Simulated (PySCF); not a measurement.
# VF₄⁺: a ladder of methods

How much do the numbers for VF₄⁺ (singlet) hang on the method? All levels run at one geometry, the PBE0 minimum.

Computed with PySCF 2.14.0. Level: several methods, basis V def2-SVP, F def2-SVP, no relativity, density fitting.

## Step 1: Where the work starts

5 atoms, charge 1, spin multiplicity 1.

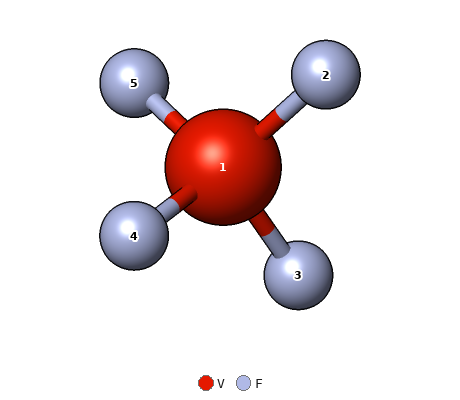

The starting geometry (vanadium red, fluorine light blue); atoms are numbered from 1 in the order of the file.

```xyz
5
charge 1 multiplicity 1
V     0.0000    0.0000    0.0000
F     1.3322    0.0000    0.9420
F    -1.3322    0.0000    0.9420
F     0.0000    1.3322   -0.9420
F     0.0000   -1.3321   -0.9420
```

## Step 2: PBE0

One driver script runs all steps and calls PySCF; scf.py shows the equivalent input of each level. Each SCF starts from the density of the minimum. The driver also runs the species with one electron less or more at the same geometry (cation multiplicity 2, anion multiplicity 2); their logs are not shown.

The input, scf.py:

```python
from pyscf import gto, scf, dft
mol = gto.M(atom='''
V     -0.000000     0.000000    -0.000000
F      1.332169    -0.000037     0.941986
F     -1.332169    -0.000000     0.941986
F      0.000018     1.332187    -0.941960
F     -0.000018    -1.332150    -0.942012''',
    basis={'V': 'def2-SVP', 'F': 'def2-SVP'},
    charge=1, spin=0)
mf = dft.RKS(mol, xc='PBE0')
mf.grids.atom_grid = (75, 302)
aux = {'V': 'def2-universal-JKFIT', 'F': 'def2-universal-JKFIT'}
mf = mf.density_fit(auxbasis=aux)
mf.kernel()
```

The program printed:

```text
init E= -1342.15354879807
  HOMO = -0.755641389409559  LUMO = -0.468664553238711  gap/eV = 7.80904
cycle= 1 E= -1342.15354879802  delta_E= 4.57e-11  |g|= 1.62e-05  |ddm|= 9.65e-06
  HOMO = -0.755640369682795  LUMO = -0.468669307185043  gap/eV = 7.80888
Extra cycle  E= -1342.15354879734  delta_E= 6.79e-10  |g|= 6.38e-05  |ddm|= 3.7e-05
converged SCF energy = -1342.15354879734
```

This level, with the species of one electron less or more, took 18 s on 2 threads, shared host.

- energy: -1342.153549 Eh
- one electron less (charge +2): -1341.302123 Eh (doublet, ⟨S²⟩ 0.82)
- one electron more (charge +0): -1342.527071 Eh (doublet, ⟨S²⟩ 0.75)
- Mulliken charge of V1: +1.65 e

## Step 3: HF

scf.py, as its differences from that of step 2:

```diff
@@ -10,2 +10 @@
-mf = dft.RKS(mol, xc='PBE0')
-mf.grids.atom_grid = (75, 302)
+mf = scf.RHF(mol)
```

The program printed (excerpt; [...] marks lines left out):

```text
[... the frontier levels of the middle cycles are left out ...]
init E= -1339.75077773803
  HOMO = -0.953563411020806  LUMO = -0.230524440276296  gap/eV = 19.67489
cycle= 1 E= -1339.76828425379  delta_E= -0.0175  |g|= 0.516  |ddm|= 0.571
  HOMO = -0.950894486734865  LUMO = -0.47563714850596  gap/eV = 12.93241
cycle= 2 E= -1339.69030677405  delta_E= 0.078  |g|= 0.855  |ddm|= 0.701
  HOMO = -0.969294999249138  LUMO = -0.356717531468748  gap/eV = 16.66908
cycle= 3 E= -1339.81757344061  delta_E= -0.127  |g|= 0.0293  |ddm|= 0.418
cycle= 4 E= -1339.81803235548  delta_E= -0.000459  |g|= 0.0134  |ddm|= 0.035
cycle= 5 E= -1339.81821342387  delta_E= -0.000181  |g|= 0.00595  |ddm|= 0.0269
cycle= 6 E= -1339.81826241288  delta_E= -4.9e-05  |g|= 0.00202  |ddm|= 0.0197
cycle= 7 E= -1339.81826458486  delta_E= -2.17e-06  |g|= 0.000253  |ddm|= 0.00394
cycle= 8 E= -1339.81826462028  delta_E= -3.54e-08  |g|= 6.21e-05  |ddm|= 0.000554
cycle= 9 E= -1339.81826462122  delta_E= -9.38e-10  |g|= 9.11e-06  |ddm|= 6.09e-05
  HOMO = -0.969913322751118  LUMO = -0.345078471708376  gap/eV = 17.00262
Extra cycle  E= -1339.81826462123  delta_E= -1.09e-11  |g|= 1.04e-05  |ddm|= 1.26e-05
converged SCF energy = -1339.81826462123
```

This level, with the species of one electron less or more, took 8.7 s.

| Quantity | Value |
| --- | --- |
| energy | -1339.818265 Eh |
| one electron less (charge +2) | -1339.026100 Eh (doublet, ⟨S²⟩ 2.19) |
| one electron more (charge +0) | -1340.301730 Eh (doublet, ⟨S²⟩ 0.76) |
| Mulliken charge of V1 | +2.21 e |

## Step 4: MP2

scf.py, as its differences from that of step 3:

```diff
@@ -13,0 +14,2 @@
+from pyscf.mp import dfmp2
+dfmp2.DFMP2(mf, frozen=9).kernel()  # the driver gives MP2 a fitting basis of its own (RI)
```

The SCF cycles repeat those of step 3.

This level, with the species of one electron less or more, took 9.4 s.

- energy: -1341.071368 Eh
- one electron less (charge +2): -1339.989212 Eh (doublet, ⟨S²⟩ 2.19)
- one electron more (charge +0): -1341.385897 Eh (doublet, ⟨S²⟩ 0.76)
- MP2 correlation in its own fitting basis (same spin, opposite spin): -1.25310 Eh (-0.38170, -0.87140)

## Step 5: All levels side by side

| level | vertical ionisation energy (eV) | vertical electron affinity (eV) | wall time |
| --- | --- | --- | --- |
| PBE0 | 23.17 | 10.16 | 18 s |
| HF | 21.56 | 13.16 | 8.7 s |
| MP2 | 29.45 | 8.56 | 9.4 s |

Times are for 2 threads, shared host; PBE0 starts from its own converged density, so its time is not comparable. A dash stands where a species or a free atom was not run at that level, or the quantity is not defined.

## Step 6: What came out

```
                         quantity                         value
vertical ionisation energy, range  21.56 (HF) to 29.45 (MP2) eV
vertical electron affinity, range   8.56 (MP2) to 13.16 (HF) eV
```

In words: The vertical ionisation energy spreads over 7.89 eV, from HF to MP2; without a CCSD(T) value for it there is no yardstick here. Spin contamination is strong in at least one of the open-shell species at HF, MP2.
